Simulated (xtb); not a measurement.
Run report: C2H8BrNO2Si, polarizability calculation

- system: C2H8BrNO2Si
- method: PTB (xtb 6.7.1 later snapshot)

The geometry comes from this level: PBE0-D4/def2-TZVP.

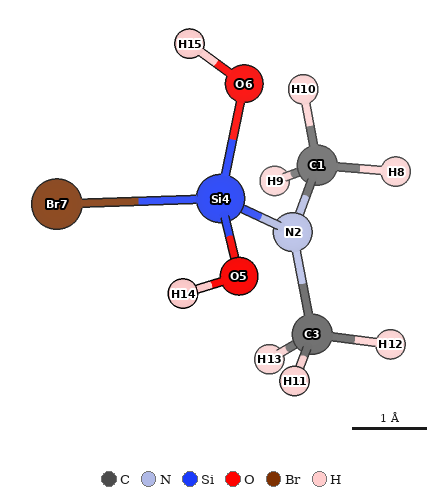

The structure as given in the input (ball-and-stick view, seen at a tilt; atoms are numbered from 1 in the order of the input). Bond lengths as drawn: Br–Si 2.26 Å, C–H 1.09 to 1.10 Å, C–N 1.45 Å, H–O 0.96 Å, N–Si 1.68 Å and O–Si 1.63 Å.

## The input (geom.xyz)
```
15

C      0.45400     0.57940     1.57800
N      0.26520    -0.19220     0.37020
C      1.37020    -1.07330     0.06610
Si    -0.90440     0.20380    -0.77220
O     -1.16530    -1.11370    -1.69350
O     -2.20490     0.77560     0.02430
Br    -0.32470     1.83950    -2.22040
H      0.59240    -0.08930     2.43550
H      1.33770     1.22800     1.51130
H     -0.41900     1.20130     1.77420
H      1.16190    -1.65010    -0.83450
H      1.52870    -1.77850     0.89030
H      2.30430    -0.51570    -0.08380
H     -1.33640    -0.96030    -2.62380
H     -2.68150     1.49500    -0.39230
```

Machine: 1 thread of Arm Neoverse V2, 24 GiB of memory available, shared host.

Launch command:
```bash
xtb geom.xyz --ptb --alpha | tee run.log
```

## The program's output
```
* xtb version 6.7.1
   ID    Z sym.   atoms
    1    6 C      1, 3
    2    7 N      2
    3   14 Si     4
    4    8 O      5, 6
    5   35 Br     7
    6    1 H      8-15

           -------------------------------------------------
          |                Calculation Setup                |
           -------------------------------------------------

          program call               : xtb geom.xyz --ptb --alpha
          coordinate file            : geom.xyz
          omp threads                :                     1

           -------------------------------------------------
          |                      P T B                      |
           -------------------------------------------------

                              @@@ @

          ...................................................
          :                      SETUP                      :
          :.................................................:
          :  # atomic orbitals                 131          :
          :  # shells                           59          :
          :  # electrons                        44          :
          :  # open shells                       0          :
          :  max. iterations                     2          :
          :  Hamiltonian                       PTB          :
          :  PC potential                    false          :
          :  electronic temp.          300.0000000     K    :
          :  -> integral cutoff          0.2500000E+02      :
          :  verbosity level                     2          :
          ...................................................

          --- Calculation progress: ---
              1st iteration...
              2nd iteration...
          --- Two-step SCF done. ---

           -------------------------------------------------
          |                Property Printout                |
           -------------------------------------------------

    * Orbital Energies and Occupations

         #    Occupation            Energy/Eh            Energy/eV
      -------------------------------------------------------------
         1        2.0000           -1.1931265             -32.4666
       ...           ...                  ...                  ...
        10        2.0000           -0.5897547             -16.0480
        11        2.0000           -0.5715474             -15.5526
        12        2.0000           -0.5589772             -15.2105
        13        2.0000           -0.5332002             -14.5091
        14        2.0000           -0.5092870             -13.8584
        15        2.0000           -0.5061702             -13.7736
        16        2.0000           -0.4951368             -13.4734
        17        2.0000           -0.4916618             -13.3788
        18        2.0000           -0.4621484             -12.5757
        19        2.0000           -0.4605898             -12.5333
        20        2.0000           -0.4010751             -10.9138
        21        2.0000           -0.3992106             -10.8631
        22        2.0000           -0.3433108              -9.3420 (HOMO)
        23                          0.1227775               3.3409 (LUMO)
        24                          0.1276811               3.4744
        25                          0.1480469               4.0286
        26                          0.1608465               4.3769
        27                          0.1935354               5.2664
        28                          0.1966730               5.3517
        29                          0.2158264               5.8729
        30                          0.2485021               6.7621
        31                          0.2647981               7.2055
        32                          0.2779454               7.5633
        33                          0.2890103               7.8644
       ...                                ...                  ...
       131                        218.9241941            5957.2305
      -------------------------------------------------------------
                  HL-Gap            0.4660883 Eh           12.6829 eV
             Fermi-level            0.0000000 Eh            0.0000 eV

    * Atomic partial charges (q)     Shell populations (p)
    ------------------------------------------------------------------------------------
      #  sym   q                     1          2          3          4          5
    ------------------------------------------------------------------------------------
      1  C    -0.15177               0.53641    0.26565    2.18091    0.83729    0.33151
      2  N    -0.12476               0.75194    0.30228    2.86297    1.07993    0.12764
      3  C    -0.15159               0.53637    0.26563    2.18070    0.83732    0.33157
      4  Si    0.74235               0.50871    0.10295    1.36478    0.36900    0.91221
      5  O    -0.27684               1.08875    0.37244    3.47732    1.31135    0.02698
      6  O    -0.27677               1.08873    0.37244    3.47731    1.31132    0.02697
      7  Br   -0.14879               1.43446    0.42047    4.04992    1.19064    0.05330
      8  H     0.05201               0.67842    0.13667    0.13291
      9  H     0.04526               0.68005    0.14055    0.13414
     10  H     0.05160               0.67763    0.13488    0.13589
     11  H     0.05156               0.67767    0.13488    0.13589
     12  H     0.05235               0.67822    0.13662    0.13280
     13  H     0.04492               0.68027    0.14062    0.13419
     14  H     0.04523               0.55050    0.08448    0.31979
     15  H     0.04522               0.55046    0.08446    0.31985
    ------------------------------------------------------------------------------------
      total:   0.00000

Wiberg/Mayer (AO) data.
largest (>0.10) Wiberg bond orders for each atom

 ---------------------------------------------------------------------------
     #   Z sym  total        # sym  WBO       # sym  WBO       # sym  WBO
 ---------------------------------------------------------------------------
     1   6      4.059 --     2      1.026    10      1.012     9      0.995
                             8      0.994
     2   7      3.129 --     4      1.110     3      1.026     1      1.026
     3   6      4.060 --     2      1.026    11      1.012    13      0.994
                            12      0.994
     4  14      4.007 --     2      1.110     5      1.013     6      1.012
                             7      0.896
     5   8      2.105 --    14      1.059     4      1.013
     6   8      2.105 --    15      1.059     4      1.012
     7  35      1.010 --     4      0.896
     8   1      1.001 --     1      0.994
     9   1      1.012 --     1      0.995
    10   1      1.008 --     1      1.012
    11   1      1.008 --     3      1.012
    12   1      1.001 --     3      0.994
    13   1      1.012 --     3      0.994
    14   1      1.112 --     5      1.059
    15   1      1.112 --     6      1.059
 ---------------------------------------------------------------------------

Topologies differ in total number of bonds
Writing topology from bond orders to xtbtopo.mol

 --------------------------------------
    Molecular dipole moment (a.u.)
    X        Y        Z
 --------------------------------------
    0.0902   0.2789  -0.2485
 --------------------------------------
    Total dipole moment (a.u. / Debye):
    0.3843   0.9768

 --------------------------------------
    Molecular quadrupole tensor: (a.u.)
         X         Y         Z
    X    0.1569
    Y   -8.3591   -2.9807
    Z   11.7059    0.9555    2.8238

 --------------------------------------
    Numerical polarizability tensor: (a.u.)
         X         Y         Z
    X   65.8744   -1.4363    0.5199
    Y   -1.4363   71.2674   -4.8605
    Z    0.5199   -4.8605   73.3067
 --------------------------------------
    Total isotropic dipole polarizability (a.u. / Å³):
   70.1495  10.3951

------------------------------------------------------------------------
------------------------------------------------------------------------
 total:
 *  cpu-time:     0 d,  0 h,  0 min,  0.073 sec
 * ratio c/w:     1.000 speedup
 SCF:
 *  cpu-time:     0 d,  0 h,  0 min,  0.071 sec
 * ratio c/w:     1.000 speedup
```

## Standard error
```
normal termination of xtb
```

## Results in brief

| quantity | value |
| --- | --- |
| outcome | converged |
| electrons treated | 44 |
| HOMO | −9.34 eV |
| LUMO | 3.34 eV |
| dipole moment | 0.98 D |
| peak memory | 0.073 GiB |
